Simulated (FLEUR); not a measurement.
# Collinear magnetic orders of 1 ML V on Ta(001), 1 substrate layers with FLEUR, part 2 of 4

A self-consistent run ends on one state, which hangs on the start. Several orders of 1 ML V on Ta(001), 1 substrate layers are started in FLEUR and their energies compared.

FLEUR MaX-R8.1; PBE; all-electron FLAPW film, Dirac cores, scalar-relativistic bands.

So far, largest spin moment in the muffin-tin sphere (μB): step 2 (start 1: ferro +) 1.97.

## 3. Order 2, typed as antiferro q=(0,1/2,0) +-

Another pattern of signs weighs the neighbour shells otherwise.

This order needs a doubled cell of 4 atoms. The mesh is halved along the doubled vector, so that both cells sample the same points. The k list default-1 (kpts.xml, not shown) is a Γ-centred 8×4×1 mesh.

inp.xml

```
<?xml version="1.0" encoding="UTF-8" standalone="no"?>
<fleurInput fleurInputVersion="0.39">
   <comment>
      TaV
   </comment>
   <calculationSetup>
      <cutoffs Kmax="3.6" Gmax="10.8" GmaxXC="10.8" numbands="0"/>
      <scfLoop itmax="120" minDistance="0.00002" maxIterBroyd="15" imix="Anderson" alpha="0.03" precondParam="0.0" spinf="2.0" sdNocoIR="T"/>
      <coreElectrons ctail="T" frcor="F" kcrel="0" coretail_lmax="0"/>
      <xcFunctional name="pbe" relativisticCorrections="F"/>
      <magnetism jspins="2"/>
      <soc l_soc="F" theta="0.0" phi="0.0" spav="F"/>
      <expertModes spex="0" secvar="F"/>
      <geometryOptimization l_f="F" forcealpha="1.0" forcemix="BFGS" epsdisp="0.00001" epsforce="0.00001"/>
      <ldaU l_linMix="F" mixParam="0.05" spinf="1.0"/>
   </calculationSetup>
   <cell>
      <bzIntegration valenceElectrons="80.0" mode="hist" fermiSmearingEnergy="0.00110248">
         <kPointListSelection listName="default-1"/>
         <xi:include xmlns:xi="http://www.w3.org/2001/XInclude" href="kpts.xml"> </xi:include>
      </bzIntegration>
      <xi:include xmlns:xi="http://www.w3.org/2001/XInclude" href="sym.xml"> </xi:include>
      <filmLattice scale="1.0" dVac="8.6" dTilda="11.1">
         <bravaisMatrixFilm>
            <row-1>    6.2409339100589758     0.0000000000000000</row-1>
            <row-2>    0.0000000000000000    12.4818678201179516</row-2>
         </bravaisMatrixFilm>
         <vacuumEnergyParameters vacuum="1" spinUp="-.25" spinDown="-.25"/>
         <vacuumEnergyParameters vacuum="2" spinUp="-.25" spinDown="-.25"/>
      </filmLattice>
   </cell>
   <atomSpecies>
      <species name="Tantalum (Ta)" element="Ta" atomicNumber="73">
         <mtSphere radius="2.49" gridPoints="823" logIncrement="0.016"/>
         <atomicCutoffs lmax="10" lnonsphr="8"/>
         <electronConfig flipSpins="F">
            <coreConfig>(1s1/2) (2s1/2) (2p1/2) (2p3/2) (3s1/2) (3p1/2) (3p3/2) (4s1/2) (3d3/2) (3d5/2) (4p1/2) (4p3/2) (4d3/2) (4d5/2)</coreConfig>
            <valenceConfig>(5s1/2) (5p1/2) (5p3/2) (6s1/2) (4f5/2) (4f7/2) (5d3/2) (5d5/2)</valenceConfig>
            <stateOccupation state="(5d3/2)" spinUp="0.600000" spinDown="0.600000"/>
            <stateOccupation state="(5d5/2)" spinUp="0.900000" spinDown="0.900000"/>
         </electronConfig>
         <energyParameters s="6" p="6" d="5" f="5"/>
         <lo type="SCLO" l="0" n="5" eDeriv="0"/>
         <lo type="SCLO" l="1" n="5" eDeriv="0"/>
         <lo type="SCLO" l="3" n="4" eDeriv="0"/>
      </species>
      <species name="Vanadium (1.501" element="V" atomicNumber="23">
         <mtSphere radius="2.49" gridPoints="823" logIncrement="0.015"/>
         <atomicCutoffs lmax="10" lnonsphr="8"/>
         <electronConfig flipSpins="F">
            <coreConfig>(1s1/2) (2s1/2) (2p1/2) (2p3/2)</coreConfig>
            <valenceConfig>(3s1/2) (3p1/2) (3p3/2) (4s1/2) (3d3/2) (3d5/2)</valenceConfig>
            <stateOccupation state="(3d3/2)" spinUp="0.6" spinDown="0.6"/>
            <stateOccupation state="(3d5/2)" spinUp="1.6505" spinDown="0.1495"/>
         </electronConfig>
         <energyParameters s="4" p="4" d="3" f="4"/>
         <lo type="SCLO" l="0" n="3" eDeriv="0"/>
         <lo type="SCLO" l="1" n="3" eDeriv="0"/>
      </species>
      <species name="Vanadium (-1.501" element="V" atomicNumber="23">
         <mtSphere radius="2.49" gridPoints="823" logIncrement="0.015"/>
         <atomicCutoffs lmax="10" lnonsphr="8"/>
         <electronConfig flipSpins="F">
            <coreConfig>(1s1/2) (2s1/2) (2p1/2) (2p3/2)</coreConfig>
            <valenceConfig>(3s1/2) (3p1/2) (3p3/2) (4s1/2) (3d3/2) (3d5/2)</valenceConfig>
            <stateOccupation state="(3d3/2)" spinUp="0.6" spinDown="0.6"/>
            <stateOccupation state="(3d5/2)" spinUp="0.1495" spinDown="1.6505"/>
         </electronConfig>
         <energyParameters s="4" p="4" d="3" f="4"/>
         <lo type="SCLO" l="0" n="3" eDeriv="0"/>
         <lo type="SCLO" l="1" n="3" eDeriv="0"/>
      </species>
   </atomSpecies>
   <atomGroups>
      <atomGroup species="Tantalum (Ta)">
         <filmPos label="                   1">.0000000000 .0000000000 -1.4077308190</filmPos>
         <filmPos label="                   2">.0000000000 1.000/2.000 -1.4077308190</filmPos>
         <force calculate="T" relaxXYZ="TTT"/>
      </atomGroup>
      <atomGroup species="Vanadium (1.501">
         <filmPos label="                   3">1.000/2.000 1.000/4.000 1.4077308190</filmPos>
         <force calculate="T" relaxXYZ="TTT"/>
      </atomGroup>
      <atomGroup species="Vanadium (-1.501">
         <filmPos label="                   4">1.000/2.000 -1.000/4.000 1.4077308190</filmPos>
         <force calculate="T" relaxXYZ="TTT"/>
      </atomGroup>
   </atomGroups>
   <output dos="F" band="F" slice="F">
      <bandDOS minEnergy="-.5*Htr" maxEnergy="0.5*Htr" sigma="0.015" storeEVData="T"/>
      <plotting iplot="0" polar="F">
         <plot TwoD="T" vec1="  1.0  0.0  0.0" vec2="  0.0  1.0  0.0" vec3="  0.0  0.0  1.0" zero="  0.0  0.0 -0.5" file="plot"/>
      </plotting>
      <moessbauerParams electricFieldGradient="F" isomerShift="F" coreHyperfine="F" valenceHyperfine="F"/>
   </output>
</fleurInput>
```

crystal.txt

```
TaV
&input film=T cartesian=F /
3.30256000000  0.00000000000  0.00000000000
0.00000000000  6.60512000000  0.00000000000
0.00000000000  0.00000000000  1.00000000000
1.8897261246
1.0 1.0 1.0

4
73 0.00000000000  0.00000000000  -1.40773081900
73 0.00000000000  0.50000000000  -1.40773081900
23 0.50000000000  0.25000000000  1.40773081900 : 1.501
23 0.50000000000  0.75000000000  1.40773081900 : -1.501

&kpt div1=8 div2=4 div3=1 gamma=T /
```

Started as:

```sh
$ OMP_NUM_THREADS=1 inpgen -f crystal.txt > inpgen.log  # inp.xml is then edited as shown
$ OMP_NUM_THREADS=1 mpirun -n 4 fleur_MPI > fleur.log
```

Output:

```text
[banner, memory and clock lines left out]
Welcome to FLEUR        (www.flapw.de)
      MaX-Release 8.1          (www.max-centre.eu)

 ========== k-point set info ==========
 Selected k-point list: default-1
 k-point list type: mesh
 0 x 0 x 0
 Number of k points: 16

 ------------Calculation Setup---------------------------
 Number of PE/node        :            4
 Number of OMP-threads    :            1
 k-points in parallel     :            4
 pe's per k-point         :            1
 No of k-point loops      :            4
 Eigenvalue solver        :       lapack
 Number of basis functions:          786
 Approximate size of matrices (H+S) per k-point:         0.018 GB
 Iteration:     1   Distance:      14.59549644 me/bohr^3
 Iteration:     2   Distance:      12.06844768 me/bohr^3
 Iteration:     3   Distance:      11.18619657 me/bohr^3
 Iteration:     4   Distance:       5.65502215 me/bohr^3
 Iteration:     5   Distance:       4.90574570 me/bohr^3
 Iteration:     6   Distance:       4.00343803 me/bohr^3
 Iteration:     7   Distance:       2.65347729 me/bohr^3
 Iteration:     8   Distance:       2.03371035 me/bohr^3
 Iteration:     9   Distance:       1.43787461 me/bohr^3
 Iteration:    10   Distance:       1.57179231 me/bohr^3
[... 21 iterations left out ...]
 Iteration:    32   Distance:       0.00173695 me/bohr^3
 Iteration:    33   Distance:       0.00116198 me/bohr^3
 Iteration:    34   Distance:       0.00104776 me/bohr^3
 Iteration:    35   Distance:       0.00064018 me/bohr^3
 Iteration:    36   Distance:       0.00029341 me/bohr^3
 Iteration:    37   Distance:       0.00027577 me/bohr^3
 Iteration:    38   Distance:       0.00011135 me/bohr^3
 Iteration:    39   Distance:       0.00006293 me/bohr^3
 Iteration:    40   Distance:       0.00003836 me/bohr^3
 Iteration:    41   Distance:       0.00001892 me/bohr^3

 ********************************************************************
 Run finished successfully
 Stop message:
   all done
 ********************************************************************

--- out.xml (last complete iteration) ---
<iteration numberForCurrentRun="   41" overallNumber="   41">
         [... left out ...]
         <bandgap value="0.0169454347" units="eV"/>
         <sumValenceSingleParticleEnergies value="-83.6535315707" units="Htr"/>
         <FermiEnergy value="-0.1301116349" units="Htr"/>
         <valenceDensity>
            <mtCharges spin="1">
               <mtCharge atomType="1" total="12.2605492" s="1.1802120" p="3.0234792" d="1.0580235" f="6.9975694"/>
               <mtCharge atomType="2" total="6.5976830" s="1.1879115" p="3.1029056" d="2.2985743" f="0.0065942"/>
               <mtCharge atomType="3" total="5.0133279" s="1.1587220" p="3.0910071" d="0.7555989" f="0.0064173"/>
            </mtCharges>
            <mtCharges spin="2">
               <mtCharge atomType="1" total="12.2605492" s="1.1802120" p="3.0234792" d="1.0580235" f="6.9975694"/>
               <mtCharge atomType="2" total="5.0133278" s="1.1587220" p="3.0910071" d="0.7555989" f="0.0064173"/>
               <mtCharge atomType="3" total="6.5976830" s="1.1879115" p="3.1029056" d="2.2985743" f="0.0065942"/>
            </mtCharges>
            <spinDependentCharge spin="1" total="40.0000002" interstitial="3.5476555" mtSpheres="36.1321093" vacuum1="0.1160703" vacuum2="0.2041650"/>
            <spinDependentCharge spin="2" total="40.0000001" interstitial="3.5476555" mtSpheres="36.1321093" vacuum1="0.1160703" vacuum2="0.2041650"/>
            <totalCharge value="80.0000002976"/>
         </valenceDensity>
         [... left out ...]
         <magneticMomentsInMTSpheres units="muBohr">
            <globalMagMoment atomType="1" vec="0.00000   0.00000   0.00000"/>
            <localMagMoment atomType="1" vec="0.00000   0.00000   0.00000"/>
            <globalMagMoment atomType="2" vec="0.00000   0.00000   1.58436"/>
            <localMagMoment atomType="2" vec="0.00000   0.00000   1.58436"/>
            <globalMagMoment atomType="3" vec="0.00000   0.00000  -1.58436"/>
            <localMagMoment atomType="3" vec="0.00000   0.00000  -1.58436"/>
         </magneticMomentsInMTSpheres>
         [... left out ...]
         <totalEnergy value="   -33150.5890388688" units="Htr">
            <sumOfEigenvalues value="   -20323.1769501705">
               <coreElectrons value="-20239.5234185999"/>
               <valenceElectrons value="-83.6535315707"/>
            </sumOfEigenvalues>
            <densityCoulombPotentialIntegral value="-56380.1280908834"/>
            <densityEffectivePotentialIntegral value="-57328.4159698715"/>
            <chargeDenXCDenIntegral value="-725.6972348713"/>
            <FockExchangeEnergyValence value="0.0000000000"/>
            <FockExchangeEnergyCore value="0.0000000000"/>
         [... left out ...]
            <tkbTimesEntropy value="0.0005528305"/>
            <freeEnergy value="-33150.5895916993"/>
            <extrapolationTo0K value="-33150.5893152841"/>
         </totalEnergy>
         <densityConvergence units="me/bohr^3">
            <chargeDensity spin="1" distance="0.0000116093"/>
            <chargeDensity spin="2" distance="0.0000114751"/>
            <overallChargeDensity distance="0.0000132330"/>
            <spinDensity distance="0.0000189155"/>
         </densityConvergence>
      </iteration>
```

Elapsed: 2.5 min, on 4 MPI ranks of Intel Xeon 6975P-C (Granite Rapids), shared host; peak memory 0.78 GiB.

Spin moment in the muffin-tin sphere by atom:

```csv
atom,spin moment in the muffin-tin sphere (μB)
Ta1,0.00
Ta2,0.00
V3,1.58
V4,-1.58
```

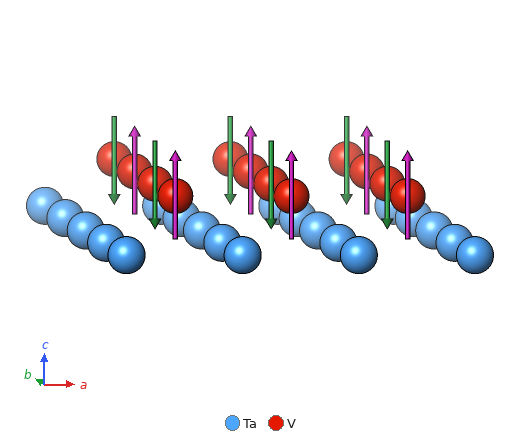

Spin moment in the muffin-tin sphere as arrows, the longest 1.58 μB. Up and down stand for the sign. Arrows give size and sign along the axis of quantisation, drawn up and down the page. The two directions have two colours. 3×2×1 cells are drawn. Some periodic images of atoms are drawn too.

This step gave:

```yaml
free_energy: -902073.4977 eV
program_s_band_gap_on_this_mesh_in_a_metal_only_a_level_spacing: 0.01695 eV
magnetization: 0 μB
final_state: antiferromagnetic
```

It lies 76.3 meV a seeded atom over the first start, and its largest moment is 1.58 μB against 1.97 μB.

## 4. Run 3 (antiferro q=(1/2,1/2,0) +-)

An opposed order shows whether neighbours prefer unlike signs.

This order needs a doubled cell of 4 atoms. The mesh is halved along the doubled vector, so that both cells sample the same points. The k list default-1 (kpts.xml, not shown) is a Γ-centred 4×8×1 mesh.

inp.xml: that of step 3 with these lines changed.

```diff
@@ -24,4 +24,4 @@
          <bravaisMatrixFilm>
-            <row-1>    6.2409339100589758     0.0000000000000000</row-1>
-            <row-2>    0.0000000000000000    12.4818678201179516</row-2>
+            <row-1>   12.4818678201179516     0.0000000000000000</row-1>
+            <row-2>    6.2409339100589758     6.2409339100589758</row-2>
          </bravaisMatrixFilm>
@@ -76,3 +76,3 @@
          <filmPos label="                   1">.0000000000 .0000000000 -1.4077308190</filmPos>
-         <filmPos label="                   2">.0000000000 1.000/2.000 -1.4077308190</filmPos>
+         <filmPos label="                   2">1.000/2.000 .0000000000 -1.4077308190</filmPos>
          <force calculate="T" relaxXYZ="TTT"/>
@@ -80,3 +80,3 @@
       <atomGroup species="Vanadium (1.501">
-         <filmPos label="                   3">1.000/2.000 1.000/4.000 1.4077308190</filmPos>
+         <filmPos label="                   3">.0000000000 1.000/2.000 1.4077308190</filmPos>
          <force calculate="T" relaxXYZ="TTT"/>
@@ -84,3 +84,3 @@
       <atomGroup species="Vanadium (-1.501">
-         <filmPos label="                   4">1.000/2.000 -1.000/4.000 1.4077308190</filmPos>
+         <filmPos label="                   4">1.000/2.000 1.000/2.000 1.4077308190</filmPos>
          <force calculate="T" relaxXYZ="TTT"/>
```

crystal.txt

```
TaV
&input film=T cartesian=F /
6.60512000000  0.00000000000  0.00000000000
3.30256000000  3.30256000000  0.00000000000
0.00000000000  0.00000000000  1.00000000000
1.8897261246
1.0 1.0 1.0

4
73 0.00000000000  0.00000000000  -1.40773081900
73 0.50000000000  0.00000000000  -1.40773081900
23 0.00000000000  0.50000000000  1.40773081900 : 1.501
23 0.50000000000  0.50000000000  1.40773081900 : -1.501

&kpt div1=4 div2=8 div3=1 gamma=T /
```

Output:

```text
[banner, memory and clock lines left out]
Welcome to FLEUR        (www.flapw.de)
      MaX-Release 8.1          (www.max-centre.eu)

 ========== k-point set info ==========
 Selected k-point list: default-1
 k-point list type: mesh
 0 x 0 x 0
 Number of k points: 16

 [... set-up left out ...]
 Iteration:     1   Distance:      14.68872800 me/bohr^3
 Iteration:     2   Distance:      12.26556650 me/bohr^3
 Iteration:     3   Distance:      10.99977387 me/bohr^3
 Iteration:     4   Distance:       7.08991004 me/bohr^3
 Iteration:     5   Distance:       5.08630439 me/bohr^3
[...]
<sumOfEigenvalues value="   -20323.0799832900">
               <coreElectrons value="-20239.4451422611"/>
               <valenceElectrons value="-83.6348410289"/>
            </sumOfEigenvalues>
         [... left out ...]
            <freeEnergy value="-33150.5869206140"/>
            <extrapolationTo0K value="-33150.5865075671"/>
         </totalEnergy>
         <densityConvergence units="me/bohr^3">
            <chargeDensity spin="1" distance="0.0000095183"/>
            <chargeDensity spin="2" distance="0.0000068573"/>
            <overallChargeDensity distance="0.0000087636"/>
            <spinDensity distance="0.0000140869"/>
         </densityConvergence>
      </iteration>
```

The job ended after 6.2 min (4 MPI ranks; peak memory 0.77 GiB; 25 min of CPU time).

Spin moment in the muffin-tin sphere by atom:

```csv
atom,spin moment in the muffin-tin sphere (μB)
Ta1,0.00
Ta2,0.00
V3,1.59
V4,-1.59
```

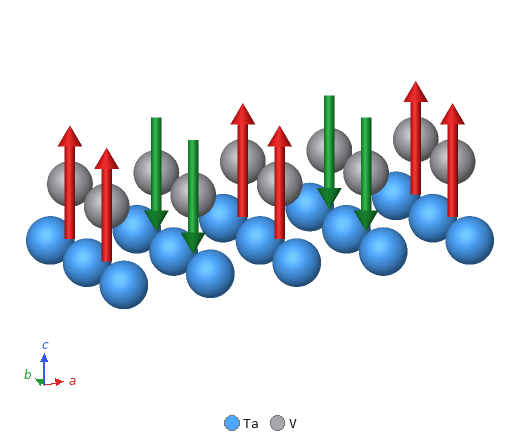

Spin moment in the muffin-tin sphere as arrows, the longest 1.59 μB. Up and down stand for the sign. Arrows give size and sign along the axis of quantisation, drawn up and down the page. The two directions have two colours. 2×2×1 cells are drawn. Some periodic images of atoms are drawn too.

Numbers from this step:

```
free energy                                                       : -902073.4250 eV
program's band gap on this mesh (in a metal only a level spacing) : 0 eV
magnetization                                                     : 0 μB
final state                                                       : antiferromagnetic
```

It lies 113 meV a seeded atom over the first start, and its largest moment is 1.59 μB against 1.97 μB.

(Continued in part 3 of 4.)

[Logs and program files are shortened in this print: banners, set-up blocks, solver, clock and traceback lines can be left out without a mark of their own.]

[Logs are printed without paths, hosts, clocks, repeated set-up lines and the standing remarks that a program may print on its own settings, such as how far it seeks lower states.]

[Hosts, paths, dates, database ids (printed as entryN), source tags and the programs' standing remarks are cut or masked in the printed files.]

[Where a cell is said to come from a database of computed structures, the database is the Materials Project.]
